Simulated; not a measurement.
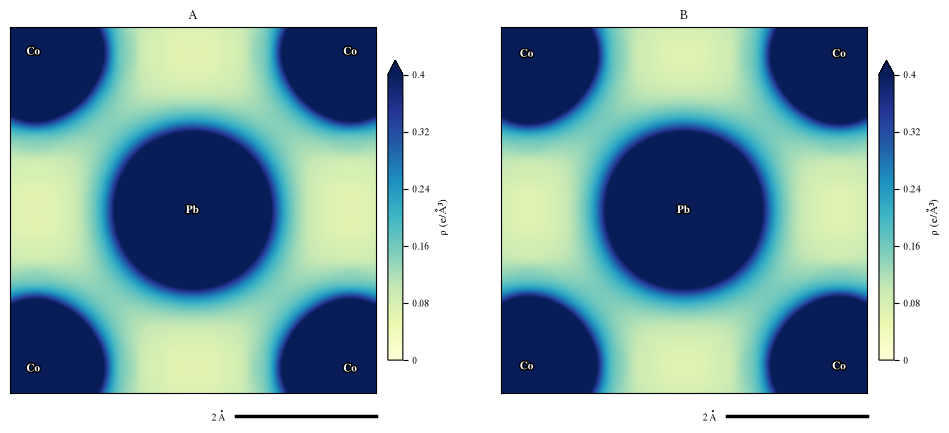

CoPb3. The valence charge density (pseudo) of two cells that differ in size, on the (010) plane of each (indices in the axes of the calculation cell), at one length scale and on one colour scale: A has 23.5 Å³ an atom and B 22.5.

Theory: DFT PBEsol, scalar-relativistic, plane waves, PAW.

The density is the valence pseudo-density of a PAW calculation; it isn't the true density close to the nuclei.

The larger cell:

```xyz
4
Lattice="4.5447 0.0000 0.0000 0.0000 4.5447 0.0000 0.0000 0.0000 4.5447" Properties=species:S:1:pos:R:3 pbc="T T T"
Pb    0.0000    2.2723    2.2723
Pb    2.2723    0.0000    2.2723
Pb    2.2723    2.2723    0.0000
Co    0.0000    0.0000    0.0000
```

The smaller cell: a = 4.481 Å, b = 4.481 Å, c = 4.481 Å, α = 90.00°, β = 90.00°, γ = 90.00°.

**What changes from the larger cell to the smaller?**

From the larger cell to the smaller, the shortest Co–Pb contact goes from 3.21 to 3.17 Å, and the density at its midpoint from 0.15 to 0.16 e/Å³; the pressure goes from 2.6 to 6 GPa; the largest moment (Co) goes from 1.6 to 1.5 μB.

Time and hardware: of two timed runs behind this (PBEsol single point; inputs of 4 atoms), the shorter took 19 s of wall time and the longer 21 s, on one thread of Intel Xeon 6975P-C (Granite Rapids). The hosts were shared, and the program was a development build.
